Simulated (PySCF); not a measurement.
**Run report: CH2ORa (charge +2), single-point calculation**

The run: single-point calculation of CH2ORa, charge +2. Method and program: RKS PBE0, Ra CRENBL with ECP78, O def2-SVP, C def2-SVP, H def2-SVP; non-relativistic Hamiltonian with a scalar-relativistic core potential; density fitting (PySCF 2.14.0).

It belongs to a series of runs on one base structure; here: finer grid at the relaxed geometry.

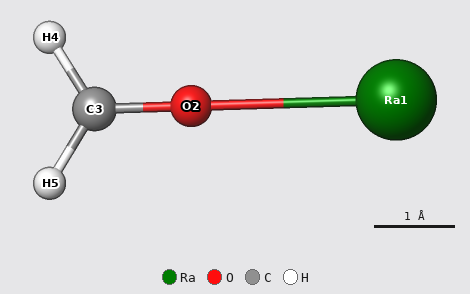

Fig. 1: The structure as given in the input (ball-and-stick view, seen at a tilt; atoms are numbered from 1 in the order of the input). Sticks mark near contacts. Bond lengths as drawn: C–H 1.11 Å, C–O 1.22 Å and O–Ra 2.60 Å.

The input:
```python
mol = gto.M(atom='''
Ra    -0.00000     0.00000    -0.21441
O     -0.00000     0.00000     2.38202
C     -0.00000    -0.00000     3.60652
H      0.95169    -0.00000     4.17529
H     -0.95169     0.00000     4.17529''',
    basis={'Ra': 'CRENBL', 'O': 'def2-SVP', 'C': 'def2-SVP', 'H': 'def2-SVP'},
    ecp={'Ra': 'CRENBL'},
    charge=2, spin=0)
mf = dft.RKS(mol, xc='PBE0')
mf.grids.atom_grid = (75, 302)  # f atoms: at least (60, 302), unpruned
mf = mf.density_fit()  # Ra AutoAux, O def2-universal-JKFIT, C def2-universal-JKFIT, H def2-universal-JKFIT
mf.conv_tol = 1e-09; mf.max_cycle = 55
mf.kernel(dm0)
```

The script is an equivalent of the set-up of the self-consistent field. The run itself was carried out by a driver, which started from the orbitals of the step before it where there was one and computed the further properties.

Run on 2 threads of Intel Xeon (Sapphire Rapids), 192 GiB of memory available, shared host.

Run as:
```bash
OMP_NUM_THREADS=2 python <driver script>
```

The program's output:
```
init E= -137.86621765984
  HOMO = -0.627057139738067  LUMO = -0.380273680535205  gap/eV = 6.71532
cycle= 1 E= -137.866217679477  delta_E= -1.96e-08  |g|= 7.83e-05  |ddm|= 0.000457
  HOMO = -0.627039325608113  LUMO = -0.380271582152308  gap/eV = 6.71489
cycle= 2 E= -137.86621767627  delta_E= 3.21e-09  |g|= 0.000152  |ddm|= 0.000187
  HOMO = -0.627051255806691  LUMO = -0.380273213432833  gap/eV = 6.71517
cycle= 3 E= -137.866217680709  delta_E= -4.44e-09  |g|= 1.36e-06  |ddm|= 0.000119
  HOMO = -0.627051429017836  LUMO = -0.380273385220995  gap/eV = 6.71517
cycle= 4 E= -137.866217680709  delta_E= -1.71e-13  |g|= 6.93e-07  |ddm|= 2.83e-06
  HOMO = -0.627051207598377  LUMO = -0.380273190321693  gap/eV = 6.71517
Extra cycle  E= -137.86621768071  delta_E= -3.41e-13  |g|= 7.05e-07  |ddm|= 1.61e-06
converged SCF energy = -137.86621768071
```

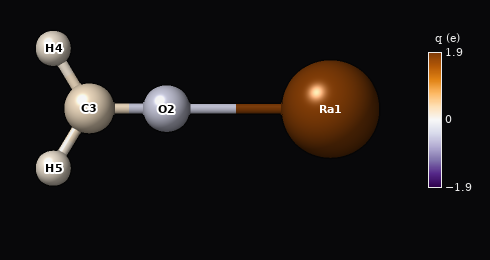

Fig. 2: Mulliken charges, as the colour of each atom (ball-and-stick view, seen on its broad side; atoms are numbered from 1 in the order of the input). By element: Ra +1.83, O −0.42, C +0.26 and H +0.16 e.

Key numbers:

| quantity | value |
| --- | --- |
| outcome | converged |
| total energy | −137.866218 hartree |
| HOMO | −17.06 eV |
| LUMO | −10.35 eV |
| largest force (length of the vector) | 0.010 eV/Å |
| wall time | 7.9 s (CPU time 16 s) |
| peak memory | 0.74 GiB |
